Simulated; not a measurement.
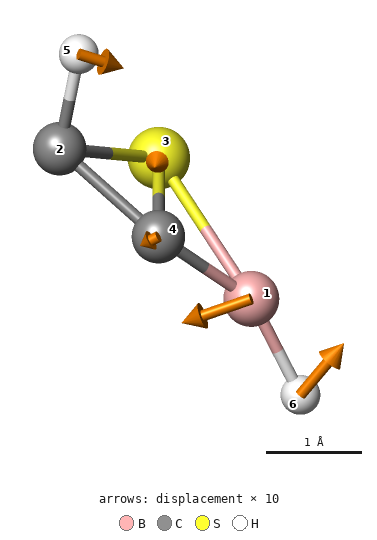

This is a relaxation of C₂H₂BS (charge −1). The starting structure is drawn; orange arrows show the displacements, 10 times their true length. The two geometries are superimposed by the best rigid fit.

The picture is a ball-and-stick view, seen from a free direction.



Level of theory: RKS PBE0-D4/def2-TZVPD.

Input
```yaml
crystal:
  periodic: [false, false, false]
  atoms:
    - {symbol: B, position_ang: [-1.124243, 0.572531, 0.118884]}
    - {symbol: C, position_ang: [1.190437, -0.538229, -0.511088]}
    - {symbol: S, position_ang: [-0.061341, -0.966176, 0.925065]}
    - {symbol: C, position_ang: [0.135868, 0.382890, -0.499208]}
    - {symbol: H, position_ang: [2.134586, -0.163104, -0.038445]}
    - {symbol: H, position_ang: [-2.311735, 0.751592, 0.042131]}
basis:
  gaussian: {orbitals: def2-TZVPD}
total_charge: -1
hamiltonian: {xc: pbe0, dispersion: d4}
relax: {f_tol: 0.005, max_steps: 200}
```

Launched with:
```bash
dft run in.yaml --threads 2 --pin off --events-out ev --progress --plain --max-ram 4352MiB
```

Q: What did the optimiser do to the structure, and how much energy did it gain?

A: The atom that moves furthest after the best rigid fit is B1 (0.080 Å). Largest moves by element: B 0.080 Å, H 0.074 Å, S 0.029 Å, C 0.023 Å. Some distances before and after: B1–S3 2.036 → 1.993 Å, S3–C4 1.972 → 1.940 Å, C2–S3 1.953 → 1.925 Å, B1–C4 1.416 → 1.393 Å. Among the angles between lasting bonds that change: C4–B1–H6 150.5° → 155.6°, S3–B1–H6 130.7° → 133.4°. The energy falls by 1.02 kcal/mol in 6 geometry steps. The largest force component goes from 0.59 to 0.0045 eV/Å. Cost: 23 s on 2 threads of Intel Xeon Platinum 8559C, on a shared host.
